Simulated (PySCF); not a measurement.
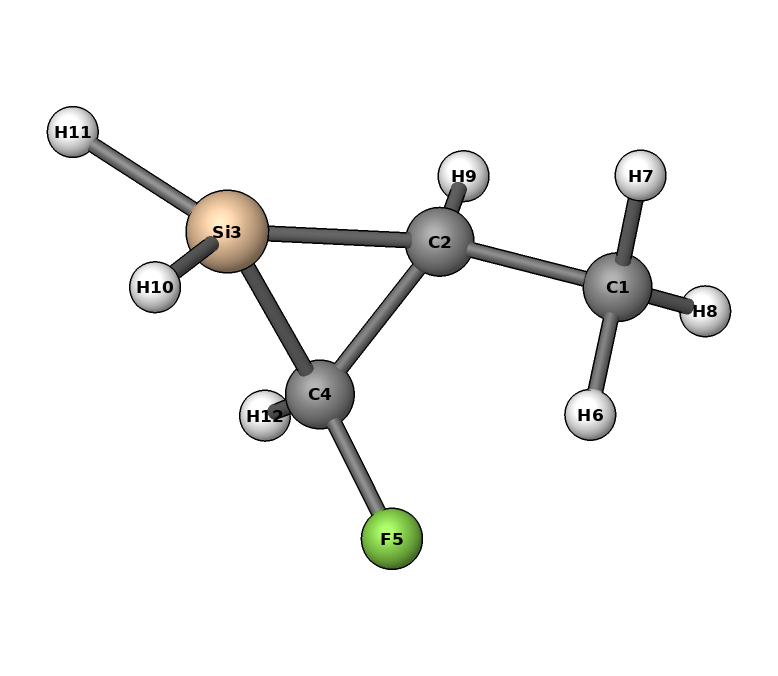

The questions are on isotropic NMR shieldings of the H atoms. Geometry: a frame of a GFN2-xTB molecular-dynamics simulation, not a minimum. Method: GIAO PBE0/pcSseg-1 NMR shielding, non-relativistic, gas phase (PySCF 2.14.0).

List the isotropic NMR shieldings of the H atoms.

```csv
atom,σ (ppm)
H6,26.96
H7,27.74
H8,30.97
H9,30.59
H10,27.21
H11,27.24
H12,25.64
```

The PBE0/pcSseg-1 NMR shielding run behind this (12 atoms in its input) took 20 s of wall time on one thread (processor not recorded).
